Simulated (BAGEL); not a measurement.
# CH8BNSi (SMILES BN(C)[SiH3]), step by step

Wanted: the energy (HF/def2-SV(P)), then the energy (NEVPT2(2,2)/def2-SV(P)), then the energy (CASPT2(2,2)/def2-SV(P)) of CH8BNSi. 

Program for the calculation: BAGEL 1.2.2.

1 further run of the same task is left out (set aside as unsound or not needed).

## 1. The system as given

CH8BNSi: 12 atoms, total charge 0, spin state singlet. As SMILES, `BN(C)[SiH3]`. The N2–Si4 distance was set to 2.801 Å, away from the relaxed value. At this shape a bond of the SMILES string is far longer than usual.

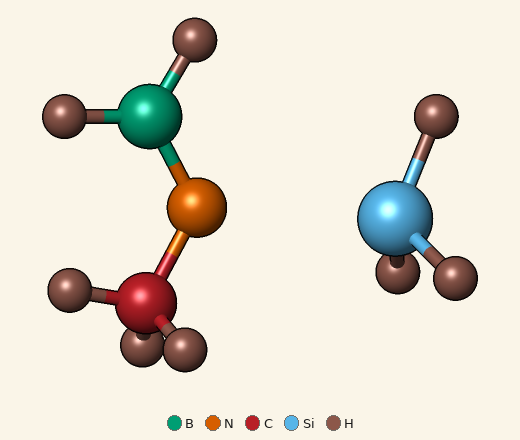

The structure, seen from a chosen angle (boron teal, nitrogen orange, carbon red, silicon blue, hydrogen brown).

## 2. The energy at HF/def2-SV(P) (density fitting with svp-jkfit) (run 1)

input.json

```json
{ "bagel": [

{
  "title": "molecule",
  "basis": "def2-sv_p_.json",
  "df_basis": "svp-jkfit",
  "angstrom": false,
  "geometry": [
    { "atom": "B", "xyz": [     0.97610212,     2.43032197,     3.73334482 ] },
    { "atom": "N", "xyz": [    -0.57158357,     1.11261594,     2.05300035 ] },
    { "atom": "C", "xyz": [    -3.28031700,     0.83709387,     2.47932257 ] },
    { "atom": "Si", "xyz": [     1.30939123,    -1.16747280,    -2.33815813 ] },
    { "atom": "H", "xyz": [     3.18934936,     2.60134218,     3.29587322 ] },
    { "atom": "H", "xyz": [     0.05958495,     3.36611434,     5.58376464 ] },
    { "atom": "H", "xyz": [    -3.81095209,     1.78932687,     4.22694129 ] },
    { "atom": "H", "xyz": [    -4.36766541,     1.66384905,     0.92558975 ] },
    { "atom": "H", "xyz": [    -3.81227490,    -1.15656719,     2.63106757 ] },
    { "atom": "H", "xyz": [     0.75135511,    -3.92326041,    -2.26861621 ] },
    { "atom": "H", "xyz": [     4.06328911,    -0.72414305,    -2.50369814 ] },
    { "atom": "H", "xyz": [    -0.00415740,    -0.09297453,    -4.58088510 ] }
  ]
},

{ "title": "hf" },

{ "title": "print", "file": "orbitals.molden", "orbitals": true }

]}
```

The basis set def2-SV(P) is read from a file made from the Basis Set Exchange's data (not shown).

Command:

```console
$ BAGEL_NUM_THREADS=1 BAGEL input.json > input.out
```

Standard output:

```text
* using 1 threads per process

  ===============================================================
  ===============================================================

  *** Geometry ***

  { "atom" : "B", "xyz" : [      0.976102,      2.430322,      3.733345 ] },
  { "atom" : "N", "xyz" : [     -0.571584,      1.112616,      2.053000 ] },
  { "atom" : "C", "xyz" : [     -3.280317,      0.837094,      2.479323 ] },
  { "atom" : "Si", "xyz" : [      1.309391,     -1.167473,     -2.338158 ] },
  { "atom" : "H", "xyz" : [      3.189349,      2.601342,      3.295873 ] },
  { "atom" : "H", "xyz" : [      0.059585,      3.366114,      5.583765 ] },
  { "atom" : "H", "xyz" : [     -3.810952,      1.789327,      4.226941 ] },
  { "atom" : "H", "xyz" : [     -4.367665,      1.663849,      0.925590 ] },
  { "atom" : "H", "xyz" : [     -3.812275,     -1.156567,      2.631068 ] },
  { "atom" : "H", "xyz" : [      0.751355,     -3.923260,     -2.268616 ] },
  { "atom" : "H", "xyz" : [      4.063289,     -0.724143,     -2.503698 ] },
  { "atom" : "H", "xyz" : [     -0.004157,     -0.092975,     -4.580885 ] },

  Number of auxiliary basis functions:      499

  Since a DF basis is specified, we compute 2- and 3-index integrals:
    o Being stored without compression. Storage requirement is 0.023 GB

  Number of basis functions:       76
  Number of electrons      :       40

    * METHOD: MOLECULE                             0.24

  *** RHF ***

  === Nuclear Repulsion ===
   137.2988659534

      * DIIS with orbital gradients will be used.

  === RHF iteration (def2-sv_p_.json) ===
      0       -410.03140617          0.02010959           0.05
      1       -410.10939992          0.02065300           0.05
      2       -410.27937034          0.00227467           0.05
      3       -410.28329476          0.00067048           0.05
      4       -410.28366332          0.00022810           0.05
      5       -410.28375046          0.00011012           0.05
      6       -410.28377063          0.00004119           0.05
      7       -410.28377378          0.00001180           0.05
      8       -410.28377392          0.00000679           0.05
      9       -410.28377396          0.00000147           0.05
     10       -410.28377396          0.00000049           0.05
     11       -410.28377396          0.00000020           0.05
     12       -410.28377396          0.00000009           0.05
     13       -410.28377396          0.00000003           0.05
     14       -410.28377396          0.00000001           0.05
     15       -410.28377396          0.00000001           0.05
    * SCF iteration converged.

    * Permanent dipole moment:
           (    0.006011,     0.914805,     1.514209) a.u.

    * METHOD: HF                                   0.98

    * METHOD: PRINT                                0.01

  ===============================================================
```

Run time: 1.4 s. Hardware: 1 thread of Arm Neoverse V1, shared host; peak memory 0.15 GiB.

## 3. A single-point energy at NEVPT2(2,2)/def2-SV(P) (density fitting with svp-jkfit) (run 2)

job.json

```json
{ "bagel": [

{
  "title": "molecule",
  "basis": "def2-sv_p_.json",
  "df_basis": "svp-jkfit",
  "geometry": [
    { "atom": "B", "xyz": [     0.97610212,     2.43032197,     3.73334482 ] },
    { "atom": "N", "xyz": [    -0.57158357,     1.11261594,     2.05300035 ] },
    { "atom": "C", "xyz": [    -3.28031700,     0.83709387,     2.47932257 ] },
    { "atom": "Si", "xyz": [     1.30939123,    -1.16747280,    -2.33815813 ] },
    { "atom": "H", "xyz": [     3.18934936,     2.60134218,     3.29587322 ] },
    { "atom": "H", "xyz": [     0.05958495,     3.36611434,     5.58376464 ] },
    { "atom": "H", "xyz": [    -3.81095209,     1.78932687,     4.22694129 ] },
    { "atom": "H", "xyz": [    -4.36766541,     1.66384905,     0.92558975 ] },
    { "atom": "H", "xyz": [    -3.81227490,    -1.15656719,     2.63106757 ] },
    { "atom": "H", "xyz": [     0.75135511,    -3.92326041,    -2.26861621 ] },
    { "atom": "H", "xyz": [     4.06328911,    -0.72414305,    -2.50369814 ] },
    { "atom": "H", "xyz": [    -0.00415740,    -0.09297453,    -4.58088510 ] }
  ]
},

{
  "title": "hf"
},

{
  "title": "nevpt2",
  "nstate": 1,
  "nact": 2,
  "nclosed": 19,
  "nspin": 0,
  "active": [20, 21],
  "maxiter": 200,
  "natocc": "true",
  "ncore": 8
},

{
  "title": "print",
  "file": "orbitals.molden",
  "orbitals": "true"
}

]}
```

The basis set def2-SV(P) is read from a file made from the Basis Set Exchange's data (not shown).

Command:

```console
$ BAGEL_NUM_THREADS=1 BAGEL job.json > job.out
```

Standard output:

```text
* using 1 threads per process

  ===============================================================
  ===============================================================

  *** Geometry ***

  { "atom" : "B", "xyz" : [      0.976102,      2.430322,      3.733345 ] },
  { "atom" : "N", "xyz" : [     -0.571584,      1.112616,      2.053000 ] },
  { "atom" : "C", "xyz" : [     -3.280317,      0.837094,      2.479323 ] },
[... 8 lines of this table left out ...]
  { "atom" : "H", "xyz" : [     -0.004157,     -0.092975,     -4.580885 ] },

  Number of auxiliary basis functions:      499

  Since a DF basis is specified, we compute 2- and 3-index integrals:
    o Being stored without compression. Storage requirement is 0.023 GB

  Number of basis functions:       76
  Number of electrons      :       40

    * METHOD: MOLECULE                             0.24

  *** RHF ***

  === Nuclear Repulsion ===
   137.2988659534

      * DIIS with orbital gradients will be used.

  === RHF iteration (def2-sv_p_.json) ===
      0       -410.03140617          0.02010959           0.05
      1       -410.10939992          0.02065300           0.05
      2       -410.27937034          0.00227467           0.05
[... 12 lines of this table left out ...]
     15       -410.28377396          0.00000001           0.05
    * SCF iteration converged.

    * Permanent dipole moment:
           (    0.006011,     0.914805,     1.514209) a.u.

    * METHOD: HF                                   0.98

    * freezing 8 orbitals
  ---------------------------
      CASSCF calculation
  ---------------------------

    ==== Active orbitals : =====
         Orbital 20
         Orbital 21
    ============================

    * nstate   :      1
    * nclosed  :     19
    * nact     :      2
    * nvirt    :     55
  === CASSCF iteration (def2-sv_p_.json) ===

    * Using the second-order algorithm

      0  0      -410.29750877     3.14e-03      0.02

      1  0      -410.32085913     2.69e-03      0.26
[... 33 lines of this table left out ...]
     18  0      -410.32749083     9.92e-09      0.21

    * Second-order optimization converged. *

     guess   0:   closed 1.                   open ..

  === FCI iteration ===

      0  0      -410.27788189     7.94e-02      0.00
      1  0      -410.32456185     1.67e-02      0.00
      2  0 *    -410.32749083     7.35e-16      0.00

     * ci vector, state   0, <S^2> = 0.0000
       2.     0.9536341344
       .2    -0.3009683334

  === DF-NEVPT2 calculation ===

    * 3-index integral transformation done
    * assembly done

      NEVPT2 correlation energy:   -0.4213196964      0.14

          (+0)     -0.3317798089
          (+0)'    -0.0275145085
          (+1)     -0.0138519330
          (+1)'    -0.0000000000
          (+2)     -0.0004833691
          (-1)     -0.0451610994
          (-1)'     0.0000000000
          (-2)     -0.0025289776

      NEVPT2 total energy:       -410.7488105229

    * METHOD: NEVPT2                               5.05

    * METHOD: PRINT                                0.01

  ===============================================================
```

Wall time 6.6 s (1 thread of Arm Neoverse V1, shared host); peak memory 0.15 GiB.

## 4. The energy at CASPT2(2,2)/def2-SV(P) (density fitting with svp-jkfit) (run 3)

caspt2.json

```json
{ "bagel": [

{
  "title": "molecule",
  "basis": "def2-sv_p_.json",
  "df_basis": "svp-jkfit",
  "geometry": [
    { "atom": "B", "xyz": [     0.97610212,     2.43032197,     3.73334482 ] },
    { "atom": "N", "xyz": [    -0.57158357,     1.11261594,     2.05300035 ] },
    { "atom": "C", "xyz": [    -3.28031700,     0.83709387,     2.47932257 ] },
    { "atom": "Si", "xyz": [     1.30939123,    -1.16747280,    -2.33815813 ] },
    { "atom": "H", "xyz": [     3.18934936,     2.60134218,     3.29587322 ] },
    { "atom": "H", "xyz": [     0.05958495,     3.36611434,     5.58376464 ] },
    { "atom": "H", "xyz": [    -3.81095209,     1.78932687,     4.22694129 ] },
    { "atom": "H", "xyz": [    -4.36766541,     1.66384905,     0.92558975 ] },
    { "atom": "H", "xyz": [    -3.81227490,    -1.15656719,     2.63106757 ] },
    { "atom": "H", "xyz": [     0.75135511,    -3.92326041,    -2.26861621 ] },
    { "atom": "H", "xyz": [     4.06328911,    -0.72414305,    -2.50369814 ] },
    { "atom": "H", "xyz": [    -0.00415740,    -0.09297453,    -4.58088510 ] }
  ]
},

{
  "title": "hf"
},

{
  "title": "casscf",
  "nstate": 1,
  "nact": 2,
  "nclosed": 19,
  "active": [20, 21],
  "maxiter": 200,
  "natocc": true
},

{
  "title": "print",
  "file": "orbitals.molden",
  "orbitals": true
},

{
  "title": "smith",
  "method": "caspt2",
  "ms": true,
  "xms": true,
  "sssr": true,
  "shift": 0.2,
  "shift_imag": true,
  "ncore": 8
}

]}
```

The basis set def2-SV(P) is read from a file made from the Basis Set Exchange's data (not shown).

Command:

```console
$ BAGEL_NUM_THREADS=1 BAGEL caspt2.json > caspt2.out
```

Standard output:

```text
* using 1 threads per process

  ===============================================================
  ===============================================================

  *** Geometry ***

  { "atom" : "B", "xyz" : [      0.976102,      2.430322,      3.733345 ] },
  { "atom" : "N", "xyz" : [     -0.571584,      1.112616,      2.053000 ] },
  { "atom" : "C", "xyz" : [     -3.280317,      0.837094,      2.479323 ] },
[... 8 lines of this table left out ...]
  { "atom" : "H", "xyz" : [     -0.004157,     -0.092975,     -4.580885 ] },

  Number of auxiliary basis functions:      499

  Since a DF basis is specified, we compute 2- and 3-index integrals:
    o Being stored without compression. Storage requirement is 0.023 GB

  Number of basis functions:       76
  Number of electrons      :       40

    * METHOD: MOLECULE                             0.24

  *** RHF ***

  === Nuclear Repulsion ===
   137.2988659534

      * DIIS with orbital gradients will be used.

[... 6 lines left out ...]
    * SCF iteration converged.
[... 1 line left out ...]
    * Permanent dipole moment:
[... 27 lines left out ...]
    * Second-order optimization converged. *
[... 9 lines left out ...]
     * ci vector, state   0, <S^2> = 0.0000
[... 16 lines left out ...]
    * Zeroth order energy : state  0       -0.6670971394
[... 3 lines left out ...]
      -------------------------------------------  CASPT2 iteration  ---------------------------------------------------
       #      aibj      arbs      arbi      airj      risj      airs      arst      rist         Etot      error   time
      ------------------------------------------------------------------------------------------------------------------

       0  -0.33050  -0.00305  -0.04664  -0.01479  -0.00070  -0.02561  -0.00000  -0.00000   -0.4212949  0.0015299   0.08
       1  -0.33068  -0.00308  -0.04685  -0.01496  -0.00074  -0.02608  -0.00000  -0.00000   -0.4223789  0.0002318   0.07
       2  -0.33069  -0.00308  -0.04683  -0.01496  -0.00074  -0.02610  -0.00000  -0.00000   -0.4224087  0.0000467   0.07
       3  -0.33069  -0.00308  -0.04683  -0.01496  -0.00074  -0.02611  -0.00000  -0.00000   -0.4224097  0.0000099   0.07
       4  -0.33069  -0.00308  -0.04683  -0.01496  -0.00074  -0.02611  -0.00000  -0.00000   -0.4224097  0.0000019   0.07
       5  -0.33069  -0.00308  -0.04683  -0.01496  -0.00074  -0.02611  -0.00000  -0.00000   -0.4224097  0.0000003   0.07

      ------------------------------------------------------------------------------------------------------------------

    * CASPT2 energy : state  0     -410.7528586684
        w/o shift correction       -410.7499005682
        reference weight              0.8606640822

    * METHOD: SMITH                                0.62

  ===============================================================
```

It took 7.2 s on 1 thread of Arm Neoverse V1, shared host; peak memory 0.16 GiB.

## 5. Outcome

```
                                   quantity          value
         run 1, HF/def2-SV(P): total energy  -410.28377 Eh
        run 1, HF/def2-SV(P): dipole moment         4.50 D
          run 1, HF/def2-SV(P): HOMO energy       -9.67 eV
          run 1, HF/def2-SV(P): LUMO energy        0.40 eV
        run 1, HF/def2-SV(P): HOMO–LUMO gap       10.07 eV
run 2, NEVPT2(2,2)/def2-SV(P): total energy  -410.74881 Eh
run 3, CASPT2(2,2)/def2-SV(P): total energy  -410.75286 Eh
```
